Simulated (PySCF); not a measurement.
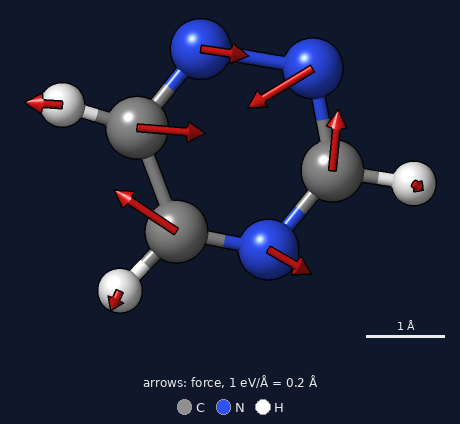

Starting geometry of C₃H₃N₃ with the computed forces as red arrows. Style: ball-and-stick. Shown at a tilt.

The start comes from MMFF94s. Its atoms were then displaced at random by about 0.03 Å.

The calculation used PySCF, PBE0-D3(BJ)/def2-SVP geometry optimisation, gas phase. 

Is this structure relaxed? If not, where do the atoms go?

It isn't relaxed: the largest force vector, on N atoms, is 5.03 eV/Å. The final displacements follow the starting forces only in part (cosine between the two patterns 0.83). After 8 geometry steps the energy has fallen by 21.4 kcal/mol. An N atom moves most after the best rigid fit: 0.11 Å. By element the largest moves are N 0.11 Å, C 0.06 Å, H 0.05 Å. Near-neighbour distances that change, for instance: N–N 1.503 → 1.317 Å, C–N 1.247 → 1.322 Å, C–H 1.034 → 1.094 Å, C–C 1.454 → 1.398 Å. Among the angles between lasting bonds that change: N–N–C 111.5° → 118.5°, C–C–H 114.9° → 121.5°, C–C–H 128.3° → 122.2°. Cost: 28 s on 1 thread of Arm Neoverse V1, on a shared host.
